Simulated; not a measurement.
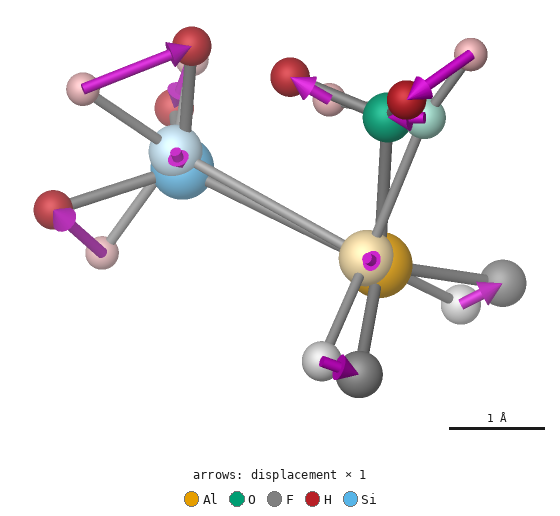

A constrained relaxation of AlSiH5OF2. The starting structure is drawn faded, the final one solid; purple arrows show the displacements, at their true length. The two geometries are superimposed by the best rigid fit.

Style: ball-and-stick. Shown at a tilt.

The reaction that was planned forms Al1–Si6, O2–H5 and breaks Al1–O2, H5–Si6 (atoms numbered from 1 in input order).

Theory: RKS PBE0-D4/def2-SVP.

Input
```yaml
crystal:
  periodic: [false, false, false]
  atoms:
    - {symbol: Al, position_ang: [0.530500, -1.052200, -0.290500]}
    - {symbol: O, position_ang: [0.688300, 0.024000, -1.700600]}
    - {symbol: F, position_ang: [-0.478300, -2.323400, -0.626600]}
    - {symbol: F, position_ang: [2.008200, -1.344600, 0.401200]}
    - {symbol: H, position_ang: [0.112600, 0.551900, -0.813500]}
    - {symbol: Si, position_ang: [-0.705900, 0.660700, 1.083100]}
    - {symbol: H, position_ang: [0.888100, 0.434700, -2.548700]}
    - {symbol: H, position_ang: [-0.882200, 0.044000, 2.403900]}
    - {symbol: H, position_ang: [-0.083100, 1.963700, 1.399100]}
    - {symbol: H, position_ang: [-2.078100, 1.041000, 0.692600]}
basis:
  gaussian: {orbitals: def2-SVP}
hamiltonian: {xc: pbe0, dispersion: d4}
relax: {f_tol: 0.04, max_steps: 150, escape_saddle: false, constraints: [{distance: [0, 5]}, {distance: [1, 4]}, {distance: [0, 1]}, {distance: [4, 5]}]}
```

Launched with:
```bash
dft run in.yaml --threads 4 --pin off --events-out ev --progress --plain --max-ram 9574MiB
```

Q: Atoms of which element are displaced furthest, and by how much?

A: Hydrogen: up to 1.25 Å, against 0.50 Å for fluorine.

Q: Describe the change and its energy.

A: H9 moves most after the best rigid fit: 1.25 Å. Largest moves by element: H 1.25 Å, F 0.50 Å, O 0.41 Å, Si 0.27 Å, Al 0.25 Å. Among the contacts that change: Si6–H9 1.478 → 1.581 Å, Si6–H8 1.468 → 1.495 Å, Si6–H10 1.476 → 1.495 Å, Al1–F3 1.657 → 1.666 Å. Among the angles between lasting bonds that change: Al1–O2–H7 166.7° → 129.3°, Al1–O2–H5 68.4° → 97.1°, Al1–Si6–H9 120.6° → 93.6°. The energy falls by 13.4 kcal/mol in 23 accepted moves (24 points after the start). Largest force component left free by the constraints: 1.2 eV/Å at the start, 0.035 eV/Å at the end. The line search rejected the trial step at point 5 of the run, counted from 0.

Time and hardware: the PBE0-D4/def2-SVP run behind this (10 atoms in its input) needed 72 s (wall time) on 4 threads of Intel Xeon Platinum 8259CL. The host was shared with other jobs. The program was a development build.
